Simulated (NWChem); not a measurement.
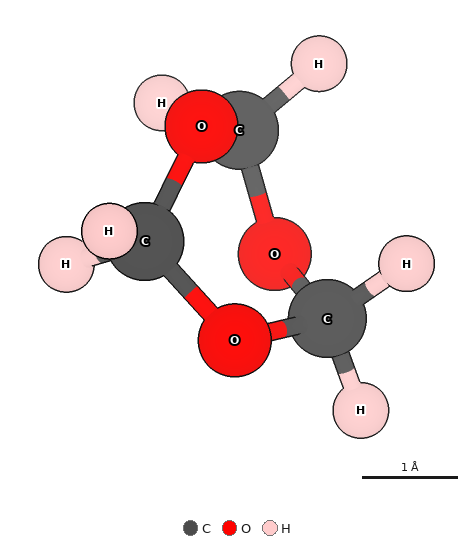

Fig. 1: The structure (ball-and-stick view, seen at a tilt). Bond lengths as drawn: C–H 1.09 to 1.10 Å and C–O 1.40 to 1.41 Å.

## Single-point calculation, with input and output: C₃H₆O₃ (charge +1)

System: C₃H₆O₃, charge +1, multiplicity 2.
Method: SVWN5/def2-SVP, UKS (NWChem 7.3.0).

The geometry is that of the parent species in another charge or spin state. The geometry comes from this level: PBE0-D4/def2-TZVP.

**What the program printed**
```
Total energy (eV): -9259.818044
```

The run was set up as follows.

**Input**
```python
from ase import Atoms
from ase.calculators.nwchem import NWChem

molecule = Atoms(['C', 'O', 'C', 'O', 'C', 'O', 'H', 'H', 'H', 'H', 'H', 'H'], positions=[
    [-0.908600, -0.603100, 0.776800],
    [0.282700, -0.252400, 1.436900],
    [1.174400, 0.367100, 0.543000],
    [1.015900, -0.147200, -0.747600],
    [-0.237900, 0.214400, -1.266900],
    [-1.194600, 0.309800, -0.243100],
    [-0.823100, -1.619600, 0.365200],
    [-1.720800, -0.556600, 1.501700],
    [2.189000, 0.139800, 0.869000],
    [1.009000, 1.454600, 0.542700],
    [-0.501500, -0.561900, -1.995500],
    [-0.207400, 1.199600, -1.748200],
])

calc = NWChem(
    label='c3h6o3',
    theory='dft',
    memory='2200 mb',
    basis='def2-SVP',
    basispar='spherical bse',
    charge=1,
    dft={'xc': 'slater vwn_5', 'mult': '2', 'grid': 'fine', 'convergence': 'energy 1e-08', 'iterations': '100', 'mulliken': None},
    task='energy',
)
molecule.calc = calc

print("Total energy (eV):", round(molecule.get_potential_energy(), 6))
```

**File c3h6o3.nwi**
```
title "c3h6o3"

permanent_dir c3h6o3

scratch_dir c3h6o3

start c3h6o3

geometry units angstrom nocenter noautosym noautoz
  C  -9.0859999999999996e-01 -6.0309999999999997e-01 7.7680000000000005e-01
  O  2.8270000000000001e-01 -2.5240000000000001e-01 1.4369000000000001e+00
  C  1.1744000000000001e+00 3.6709999999999998e-01 5.4300000000000004e-01
  O  1.0159000000000000e+00 -1.4720000000000000e-01 -7.4760000000000004e-01
  C  -2.3790000000000000e-01 2.1440000000000001e-01 -1.2668999999999999e+00
  O  -1.1946000000000001e+00 3.0980000000000002e-01 -2.4310000000000001e-01
  H  -8.2310000000000005e-01 -1.6195999999999999e+00 3.6520000000000002e-01
  H  -1.7208000000000001e+00 -5.5659999999999998e-01 1.5017000000000000e+00
  H  2.1890000000000001e+00 1.3980000000000001e-01 8.6899999999999999e-01
  H  1.0089999999999999e+00 1.4545999999999999e+00 5.4269999999999996e-01
  H  -5.0149999999999995e-01 -5.6189999999999996e-01 -1.9955000000000001e+00
  H  -2.0740000000000000e-01 1.1996000000000000e+00 -1.7482000000000000e+00
end

charge 1

memory 2200 mb

basis spherical bse noprint
   * library def2-SVP
end

dft
  xc slater vwn_5
  mult 2
  grid fine
  convergence energy 1e-08
  iterations 100
  mulliken
end

task dft energy
```

Launch command:
```bash
export ASE_NWCHEM_COMMAND="nwchem PREFIX.nwi > PREFIX.nwo"
python run.py
```

**Key numbers**

| quantity | value |
| --- | --- |
| outcome | converged |
| total energy | −340.292039 hartree |
| basis functions | 114 |
| ⟨S²⟩ | 0.751 |
| hardware | 1 thread of AMD EPYC (Zen 4), 16 GiB of memory available, shared host |
| wall time | 26 s |
| peak memory | 0.12 GiB |

Also noted for this run: grid integrates the density poorly.
